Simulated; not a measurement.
**Molecular dynamics of WH₃OF₃ (part 1 of 2)**

System: WH₃OF₃.
Method: RHF/def2-SVP.

It belongs to a series of runs on one base structure; here: dynamics from the start. Figures and captions count atoms from 1; the log counts them from 0 in places.

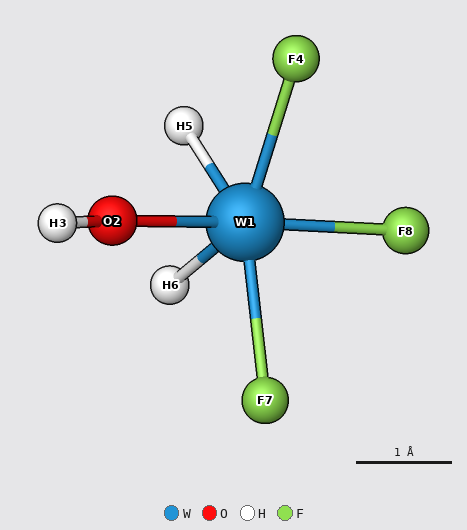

Fig. 1: The structure as given in the input (ball-and-stick view, seen at a tilt; atoms are numbered from 1 in the order of the input). Sticks mark near contacts.

Input
```yaml
crystal:
  periodic: [false, false, false]
  atoms:
    - { symbol: W, position_ang: [0.011403, -0.117121, 0.010141] }
    - { symbol: O, position_ang: [-0.180293, -0.213982, 1.802833] }
    - { symbol: H, position_ang: [-0.138038, -0.424528, 2.722477] }
    - { symbol: F, position_ang: [1.725649, 0.687834, 0.227731] }
    - { symbol: H, position_ang: [-0.314085, 1.497718, -0.149087] }
    - { symbol: H, position_ang: [-1.537415, 0.346103, -0.34404] }
    - { symbol: F, position_ang: [-0.899662, -1.780936, -0.182023] }
    - { symbol: F, position_ang: [0.552941, -0.406487, -1.720932] }
basis:
  gaussian: { orbitals: def2-SVP }
hamiltonian:
  xc: hf
md:
  timestep: 0.5
  n_steps: 150
  ensemble: nvt_langevin
  temperature: 300.0
  initial_velocities: maxwell_boltzmann
  seed: 581965
  friction: 0.001
```

Command:
```bash
dft run input.yaml --threads 1 --pin off --max-ram 2048MiB --backend cpu --events-out ev --progress --plain --runs-dir out
```

Log
```
Engine: dft, x86_64-unknown-linux-gnu
Functional definition: HF
  exchange = exact_x
  correlation = 0
1080 factors; integrals over basis functions are off by at most 3.5e-4 eV
mean field evaluation 1: about -11994.5718 eV, gradient 6.3e1 eV
mean field evaluation 2: about -11994.7739 eV, gradient 6.4e1 eV
mean field evaluation 4: about -12002.2769 eV, gradient 3.8e0 eV
mean field evaluation 8: about -12002.3575 eV, gradient 6.1e-1 eV
mean field -12002.35871296 eV, -441.0785472104 hartree, gradient 2.5e-5 eV, S^2 0.000000; 0 other end points of the search recorded, 0 dependent functions left out
the calculation of the forces begins
reference -12002.35871296 eV, -441.0785472104 hartree; 26, 26 occupied and 77, 77 virtual orbitals, 1080 factors
md step     0: t =     0.00 fs  T =   262.5 K  F+E_penalty+E_count = -12002.35871296 eV  E_kin = 0.271446 eV  (46 SCF iters)
these checks for a lower state are left out or cut short: starts, cluster_reference, orbital_swaps, neighbouring_geometries, increment
1080 factors; integrals over basis functions are off by at most 3.5e-4 eV
mean field evaluation 16: about -12002.0045 eV, gradient 6.1e0 eV
mean field -12002.35660301 eV, -441.0784696713 hartree, gradient 2.0e-5 eV, S^2 0.000000; 0 other end points of the search recorded, 0 dependent functions left out
the calculation of the forces begins
reference -12002.35660301 eV, -441.0784696713 hartree; 26, 26 occupied and 77, 77 virtual orbitals, 1080 factors
md step     1: t =     0.50 fs  T =   254.1 K  F+E_penalty+E_count = -12002.35660301 eV  E_kin = 0.262755 eV  (47 SCF iters)
[... from here on the SCF iterations and repeated set-up lines of each step are left out, up to the last step ...]
md step     2: t =     1.00 fs  T =   248.6 K  F+E_penalty+E_count = -12002.35087240 eV  E_kin = 0.257055 eV  (46 SCF iters)
md step     3: t =     1.50 fs  T =   244.6 K  F+E_penalty+E_count = -12002.34351363 eV  E_kin = 0.252937 eV  (46 SCF iters)
md step     4: t =     2.00 fs  T =   232.2 K  F+E_penalty+E_count = -12002.33680998 eV  E_kin = 0.240145 eV  (46 SCF iters)
md step     5: t =     2.50 fs  T =   230.0 K  F+E_penalty+E_count = -12002.33207429 eV  E_kin = 0.237852 eV  (45 SCF iters)
md step     6: t =     3.00 fs  T =   226.2 K  F+E_penalty+E_count = -12002.32913639 eV  E_kin = 0.233948 eV  (45 SCF iters)
md step     7: t =     3.50 fs  T =   218.7 K  F+E_penalty+E_count = -12002.32691044 eV  E_kin = 0.226205 eV  (45 SCF iters)
md step     8: t =     4.00 fs  T =   213.5 K  F+E_penalty+E_count = -12002.32390865 eV  E_kin = 0.220807 eV  (47 SCF iters)
md step     9: t =     4.50 fs  T =   204.2 K  F+E_penalty+E_count = -12002.31862380 eV  E_kin = 0.211139 eV  (45 SCF iters)
md step    10: t =     5.00 fs  T =   192.1 K  F+E_penalty+E_count = -12002.31095450 eV  E_kin = 0.198657 eV  (46 SCF iters)
md step    11: t =     5.50 fs  T =   180.1 K  F+E_penalty+E_count = -12002.30235895 eV  E_kin = 0.186240 eV  (46 SCF iters)
md step    12: t =     6.00 fs  T =   170.6 K  F+E_penalty+E_count = -12002.29491175 eV  E_kin = 0.176409 eV  (45 SCF iters)
md step    13: t =     6.50 fs  T =   165.5 K  F+E_penalty+E_count = -12002.29001949 eV  E_kin = 0.171171 eV  (46 SCF iters)
md step    14: t =     7.00 fs  T =   162.5 K  F+E_penalty+E_count = -12002.28733838 eV  E_kin = 0.167987 eV  (47 SCF iters)
md step    15: t =     7.50 fs  T =   162.7 K  F+E_penalty+E_count = -12002.28504385 eV  E_kin = 0.168245 eV  (47 SCF iters)
md step    16: t =     8.00 fs  T =   156.5 K  F+E_penalty+E_count = -12002.28159732 eV  E_kin = 0.161812 eV  (46 SCF iters)
md step    17: t =     8.50 fs  T =   148.5 K  F+E_penalty+E_count = -12002.27667763 eV  E_kin = 0.153528 eV  (46 SCF iters)
md step    18: t =     9.00 fs  T =   145.2 K  F+E_penalty+E_count = -12002.27098846 eV  E_kin = 0.150110 eV  (46 SCF iters)
md step    19: t =     9.50 fs  T =   141.4 K  F+E_penalty+E_count = -12002.26632044 eV  E_kin = 0.146238 eV  (46 SCF iters)
md step    20: t =    10.00 fs  T =   138.8 K  F+E_penalty+E_count = -12002.26435922 eV  E_kin = 0.143486 eV  (72 SCF iters)
md step    21: t =    10.50 fs  T =   140.7 K  F+E_penalty+E_count = -12002.26590685 eV  E_kin = 0.145490 eV  (46 SCF iters)
md step    22: t =    11.00 fs  T =   145.6 K  F+E_penalty+E_count = -12002.27017813 eV  E_kin = 0.150589 eV  (46 SCF iters)
md step    23: t =    11.50 fs  T =   152.1 K  F+E_penalty+E_count = -12002.27510920 eV  E_kin = 0.157283 eV  (47 SCF iters)
md step    24: t =    12.00 fs  T =   156.3 K  F+E_penalty+E_count = -12002.27882655 eV  E_kin = 0.161594 eV  (46 SCF iters)
md step    25: t =    12.50 fs  T =   152.6 K  F+E_penalty+E_count = -12002.28045682 eV  E_kin = 0.157826 eV  (45 SCF iters)
md step    26: t =    13.00 fs  T =   156.0 K  F+E_penalty+E_count = -12002.28104579 eV  E_kin = 0.161314 eV  (46 SCF iters)
md step    27: t =    13.50 fs  T =   157.4 K  F+E_penalty+E_count = -12002.28223246 eV  E_kin = 0.162764 eV  (47 SCF iters)
md step    28: t =    14.00 fs  T =   163.8 K  F+E_penalty+E_count = -12002.28500450 eV  E_kin = 0.169357 eV  (45 SCF iters)
md step    29: t =    14.50 fs  T =   165.4 K  F+E_penalty+E_count = -12002.28959517 eV  E_kin = 0.171047 eV  (46 SCF iters)
md step    30: t =    15.00 fs  T =   170.3 K  F+E_penalty+E_count = -12002.29483707 eV  E_kin = 0.176098 eV  (47 SCF iters)
md step    31: t =    15.50 fs  T =   178.8 K  F+E_penalty+E_count = -12002.29909129 eV  E_kin = 0.184934 eV  (46 SCF iters)
md step    32: t =    16.00 fs  T =   174.9 K  F+E_penalty+E_count = -12002.30064561 eV  E_kin = 0.180906 eV  (46 SCF iters)
md step    33: t =    16.50 fs  T =   172.0 K  F+E_penalty+E_count = -12002.29966289 eV  E_kin = 0.177862 eV  (46 SCF iters)
md step    34: t =    17.00 fs  T =   169.0 K  F+E_penalty+E_count = -12002.29754029 eV  E_kin = 0.174709 eV  (47 SCF iters)
md step    35: t =    17.50 fs  T =   168.0 K  F+E_penalty+E_count = -12002.29592536 eV  E_kin = 0.173690 eV  (48 SCF iters)
md step    36: t =    18.00 fs  T =   172.6 K  F+E_penalty+E_count = -12002.29617414 eV  E_kin = 0.178468 eV  (47 SCF iters)
md step    37: t =    18.50 fs  T =   172.9 K  F+E_penalty+E_count = -12002.29882335 eV  E_kin = 0.178779 eV  (46 SCF iters)
md step    38: t =    19.00 fs  T =   177.8 K  F+E_penalty+E_count = -12002.30287656 eV  E_kin = 0.183834 eV  (47 SCF iters)
md step    39: t =    19.50 fs  T =   184.0 K  F+E_penalty+E_count = -12002.30624570 eV  E_kin = 0.190286 eV  (46 SCF iters)
md step    40: t =    20.00 fs  T =   184.4 K  F+E_penalty+E_count = -12002.30698343 eV  E_kin = 0.190715 eV  (47 SCF iters)
md step    41: t =    20.50 fs  T =   182.9 K  F+E_penalty+E_count = -12002.30419084 eV  E_kin = 0.189124 eV  (47 SCF iters)
md step    42: t =    21.00 fs  T =   173.8 K  F+E_penalty+E_count = -12002.29878012 eV  E_kin = 0.179733 eV  (46 SCF iters)
md step    43: t =    21.50 fs  T =   168.8 K  F+E_penalty+E_count = -12002.29345968 eV  E_kin = 0.174523 eV  (47 SCF iters)
md step    44: t =    22.00 fs  T =   170.4 K  F+E_penalty+E_count = -12002.29035305 eV  E_kin = 0.176230 eV  (48 SCF iters)
md step    45: t =    22.50 fs  T =   173.2 K  F+E_penalty+E_count = -12002.29021652 eV  E_kin = 0.179147 eV  (46 SCF iters)
md step    46: t =    23.00 fs  T =   178.1 K  F+E_penalty+E_count = -12002.29118881 eV  E_kin = 0.184141 eV  (47 SCF iters)
md step    47: t =    23.50 fs  T =   177.9 K  F+E_penalty+E_count = -12002.29039769 eV  E_kin = 0.183979 eV  (48 SCF iters)
md step    48: t =    24.00 fs  T =   174.6 K  F+E_penalty+E_count = -12002.28649899 eV  E_kin = 0.180502 eV  (47 SCF iters)
md step    49: t =    24.50 fs  T =   166.6 K  F+E_penalty+E_count = -12002.28003056 eV  E_kin = 0.172314 eV  (47 SCF iters)
md step    50: t =    25.00 fs  T =   162.0 K  F+E_penalty+E_count = -12002.27282217 eV  E_kin = 0.167517 eV  (47 SCF iters)
md step    51: t =    25.50 fs  T =   157.1 K  F+E_penalty+E_count = -12002.26724874 eV  E_kin = 0.162454 eV  (75 SCF iters)
md step    52: t =    26.00 fs  T =   155.5 K  F+E_penalty+E_count = -12002.26492500 eV  E_kin = 0.160751 eV  (47 SCF iters)
md step    53: t =    26.50 fs  T =   157.6 K  F+E_penalty+E_count = -12002.26570640 eV  E_kin = 0.162970 eV  (47 SCF iters)
md step    54: t =    27.00 fs  T =   162.1 K  F+E_penalty+E_count = -12002.26795730 eV  E_kin = 0.167630 eV  (47 SCF iters)
md step    55: t =    27.50 fs  T =   161.6 K  F+E_penalty+E_count = -12002.26924748 eV  E_kin = 0.167085 eV  (48 SCF iters)
md step    56: t =    28.00 fs  T =   151.8 K  F+E_penalty+E_count = -12002.26771697 eV  E_kin = 0.157007 eV  (48 SCF iters)
md step    57: t =    28.50 fs  T =   146.0 K  F+E_penalty+E_count = -12002.26317340 eV  E_kin = 0.150993 eV  (47 SCF iters)
md step    58: t =    29.00 fs  T =   137.6 K  F+E_penalty+E_count = -12002.25757815 eV  E_kin = 0.142308 eV  (48 SCF iters)
md step    59: t =    29.50 fs  T =   134.3 K  F+E_penalty+E_count = -12002.25379601 eV  E_kin = 0.138887 eV  (48 SCF iters)
md step    60: t =    30.00 fs  T =   128.6 K  F+E_penalty+E_count = -12002.25332993 eV  E_kin = 0.133023 eV  (48 SCF iters)
md step    61: t =    30.50 fs  T =   127.7 K  F+E_penalty+E_count = -12002.25615490 eV  E_kin = 0.132028 eV  (48 SCF iters)
md step    62: t =    31.00 fs  T =   130.4 K  F+E_penalty+E_count = -12002.26026777 eV  E_kin = 0.134807 eV  (47 SCF iters)
md step    63: t =    31.50 fs  T =   130.5 K  F+E_penalty+E_count = -12002.26322366 eV  E_kin = 0.134900 eV  (48 SCF iters)
md step    64: t =    32.00 fs  T =   131.2 K  F+E_penalty+E_count = -12002.26370282 eV  E_kin = 0.135640 eV  (49 SCF iters)
md step    65: t =    32.50 fs  T =   128.2 K  F+E_penalty+E_count = -12002.26257195 eV  E_kin = 0.132580 eV  (48 SCF iters)
md step    66: t =    33.00 fs  T =   124.2 K  F+E_penalty+E_count = -12002.26164292 eV  E_kin = 0.128442 eV  (48 SCF iters)
md step    67: t =    33.50 fs  T =   124.2 K  F+E_penalty+E_count = -12002.26249292 eV  E_kin = 0.128464 eV  (48 SCF iters)
md step    68: t =    34.00 fs  T =   125.5 K  F+E_penalty+E_count = -12002.26612153 eV  E_kin = 0.129779 eV  (46 SCF iters)
md step    69: t =    34.50 fs  T =   126.5 K  F+E_penalty+E_count = -12002.27239071 eV  E_kin = 0.130834 eV  (46 SCF iters)
md step    70: t =    35.00 fs  T =   132.4 K  F+E_penalty+E_count = -12002.27968594 eV  E_kin = 0.136947 eV  (46 SCF iters)
md step    71: t =    35.50 fs  T =   137.7 K  F+E_penalty+E_count = -12002.28548389 eV  E_kin = 0.142400 eV  (46 SCF iters)
md step    72: t =    36.00 fs  T =   146.5 K  F+E_penalty+E_count = -12002.28845184 eV  E_kin = 0.151521 eV  (46 SCF iters)
md step    73: t =    36.50 fs  T =   149.2 K  F+E_penalty+E_count = -12002.28855292 eV  E_kin = 0.154277 eV  (45 SCF iters)
md step    74: t =    37.00 fs  T =   147.8 K  F+E_penalty+E_count = -12002.28727693 eV  E_kin = 0.152813 eV  (45 SCF iters)
md step    75: t =    37.50 fs  T =   145.7 K  F+E_penalty+E_count = -12002.28688230 eV  E_kin = 0.150672 eV  (46 SCF iters)
md step    76: t =    38.00 fs  T =   147.3 K  F+E_penalty+E_count = -12002.28884952 eV  E_kin = 0.152329 eV  (46 SCF iters)
md step    77: t =    38.50 fs  T =   154.2 K  F+E_penalty+E_count = -12002.29277419 eV  E_kin = 0.159498 eV  (46 SCF iters)
md step    78: t =    39.00 fs  T =   154.8 K  F+E_penalty+E_count = -12002.29681992 eV  E_kin = 0.160078 eV  (46 SCF iters)
md step    79: t =    39.50 fs  T =   160.8 K  F+E_penalty+E_count = -12002.29866580 eV  E_kin = 0.166287 eV  (46 SCF iters)
md step    80: t =    40.00 fs  T =   159.7 K  F+E_penalty+E_count = -12002.29750989 eV  E_kin = 0.165165 eV  (46 SCF iters)
md step    81: t =    40.50 fs  T =   161.1 K  F+E_penalty+E_count = -12002.29442211 eV  E_kin = 0.166574 eV  (46 SCF iters)
md step    82: t =    41.00 fs  T =   159.1 K  F+E_penalty+E_count = -12002.29121338 eV  E_kin = 0.164537 eV  (45 SCF iters)
md step    83: t =    41.50 fs  T =   156.5 K  F+E_penalty+E_count = -12002.28910563 eV  E_kin = 0.161788 eV  (46 SCF iters)
md step    84: t =    42.00 fs  T =   155.4 K  F+E_penalty+E_count = -12002.28855323 eV  E_kin = 0.160716 eV  (71 SCF iters)
md step    85: t =    42.50 fs  T =   153.3 K  F+E_penalty+E_count = -12002.28894494 eV  E_kin = 0.158531 eV  (45 SCF iters)
md step    86: t =    43.00 fs  T =   156.2 K  F+E_penalty+E_count = -12002.28906185 eV  E_kin = 0.161484 eV  (45 SCF iters)
md step    87: t =    43.50 fs  T =   159.3 K  F+E_penalty+E_count = -12002.28733596 eV  E_kin = 0.164721 eV  (44 SCF iters)
md step    88: t =    44.00 fs  T =   151.0 K  F+E_penalty+E_count = -12002.28325995 eV  E_kin = 0.156102 eV  (44 SCF iters)
md step    89: t =    44.50 fs  T =   147.5 K  F+E_penalty+E_count = -12002.27774622 eV  E_kin = 0.152552 eV  (44 SCF iters)
md step    90: t =    45.00 fs  T =   140.8 K  F+E_penalty+E_count = -12002.27258012 eV  E_kin = 0.145566 eV  (44 SCF iters)
md step    91: t =    45.50 fs  T =   139.6 K  F+E_penalty+E_count = -12002.26951502 eV  E_kin = 0.144329 eV  (44 SCF iters)
md step    92: t =    46.00 fs  T =   139.5 K  F+E_penalty+E_count = -12002.26908703 eV  E_kin = 0.144227 eV  (45 SCF iters)
md step    93: t =    46.50 fs  T =   139.7 K  F+E_penalty+E_count = -12002.27047517 eV  E_kin = 0.144485 eV  (45 SCF iters)
md step    94: t =    47.00 fs  T =   143.2 K  F+E_penalty+E_count = -12002.27216841 eV  E_kin = 0.148103 eV  (45 SCF iters)
md step    95: t =    47.50 fs  T =   140.5 K  F+E_penalty+E_count = -12002.27278064 eV  E_kin = 0.145314 eV  (46 SCF iters)
md step    96: t =    48.00 fs  T =   141.6 K  F+E_penalty+E_count = -12002.27215029 eV  E_kin = 0.146386 eV  (46 SCF iters)
md step    97: t =    48.50 fs  T =   138.7 K  F+E_penalty+E_count = -12002.27126042 eV  E_kin = 0.143455 eV  (46 SCF iters)
md step    98: t =    49.00 fs  T =   134.2 K  F+E_penalty+E_count = -12002.27112357 eV  E_kin = 0.138751 eV  (47 SCF iters)
md step    99: t =    49.50 fs  T =   134.6 K  F+E_penalty+E_count = -12002.27225451 eV  E_kin = 0.139159 eV  (47 SCF iters)
md step   100: t =    50.00 fs  T =   137.3 K  F+E_penalty+E_count = -12002.27459601 eV  E_kin = 0.141928 eV  (47 SCF iters)
md step   101: t =    50.50 fs  T =   141.8 K  F+E_penalty+E_count = -12002.27802029 eV  E_kin = 0.146626 eV  (46 SCF iters)
md step   102: t =    51.00 fs  T =   142.1 K  F+E_penalty+E_count = -12002.28176637 eV  E_kin = 0.146956 eV  (46 SCF iters)
md step   103: t =    51.50 fs  T =   142.2 K  F+E_penalty+E_count = -12002.28488339 eV  E_kin = 0.147069 eV  (47 SCF iters)
md step   104: t =    52.00 fs  T =   137.0 K  F+E_penalty+E_count = -12002.28721290 eV  E_kin = 0.141663 eV  (47 SCF iters)
md step   105: t =    52.50 fs  T =   142.2 K  F+E_penalty+E_count = -12002.28917359 eV  E_kin = 0.147065 eV  (48 SCF iters)
md step   106: t =    53.00 fs  T =   144.7 K  F+E_penalty+E_count = -12002.29151570 eV  E_kin = 0.149659 eV  (46 SCF iters)
md step   107: t =    53.50 fs  T =   144.3 K  F+E_penalty+E_count = -12002.29520681 eV  E_kin = 0.149262 eV  (48 SCF iters)
md step   108: t =    54.00 fs  T =   151.7 K  F+E_penalty+E_count = -12002.30036030 eV  E_kin = 0.156871 eV  (48 SCF iters)
md step   109: t =    54.50 fs  T =   158.6 K  F+E_penalty+E_count = -12002.30612667 eV  E_kin = 0.164017 eV  (46 SCF iters)
md step   110: t =    55.00 fs  T =   162.6 K  F+E_penalty+E_count = -12002.31130612 eV  E_kin = 0.168145 eV  (45 SCF iters)
md step   111: t =    55.50 fs  T =   172.1 K  F+E_penalty+E_count = -12002.31489776 eV  E_kin = 0.177977 eV  (45 SCF iters)
md step   112: t =    56.00 fs  T =   174.1 K  F+E_penalty+E_count = -12002.31627341 eV  E_kin = 0.179990 eV  (46 SCF iters)
md step   113: t =    56.50 fs  T =   176.0 K  F+E_penalty+E_count = -12002.31618891 eV  E_kin = 0.182048 eV  (45 SCF iters)
md step   114: t =    57.00 fs  T =   176.1 K  F+E_penalty+E_count = -12002.31593210 eV  E_kin = 0.182147 eV  (47 SCF iters)
md step   115: t =    57.50 fs  T =   175.1 K  F+E_penalty+E_count = -12002.31641159 eV  E_kin = 0.181038 eV  (73 SCF iters)
md step   116: t =    58.00 fs  T =   172.7 K  F+E_penalty+E_count = -12002.31761002 eV  E_kin = 0.178632 eV  (46 SCF iters)
md step   117: t =    58.50 fs  T =   170.2 K  F+E_penalty+E_count = -12002.31886478 eV  E_kin = 0.176050 eV  (46 SCF iters)
md step   118: t =    59.00 fs  T =   169.4 K  F+E_penalty+E_count = -12002.31930511 eV  E_kin = 0.175194 eV  (47 SCF iters)
md step   119: t =    59.50 fs  T =   167.4 K  F+E_penalty+E_count = -12002.31822409 eV  E_kin = 0.173080 eV  (47 SCF iters)
md step   120: t =    60.00 fs  T =   164.3 K  F+E_penalty+E_count = -12002.31544433 eV  E_kin = 0.169925 eV  (47 SCF iters)
md step   121: t =    60.50 fs  T =   159.1 K  F+E_penalty+E_count = -12002.31185556 eV  E_kin = 0.164548 eV  (47 SCF iters)
md step   122: t =    61.00 fs  T =   154.3 K  F+E_penalty+E_count = -12002.30911287 eV  E_kin = 0.159577 eV  (46 SCF iters)
md step   123: t =    61.50 fs  T =   153.4 K  F+E_penalty+E_count = -12002.30746298 eV  E_kin = 0.158642 eV  (46 SCF iters)
md step   124: t =    62.00 fs  T =   154.2 K  F+E_penalty+E_count = -12002.30618542 eV  E_kin = 0.159427 eV  (47 SCF iters)
```

Cost: the run behind this (8 atoms in its input) took 4 min (wall time) on one thread of Intel Xeon 6975P-C (Granite Rapids), with a peak memory of 0.22 GiB. The host was shared, so the time is rough. The program was a development build.
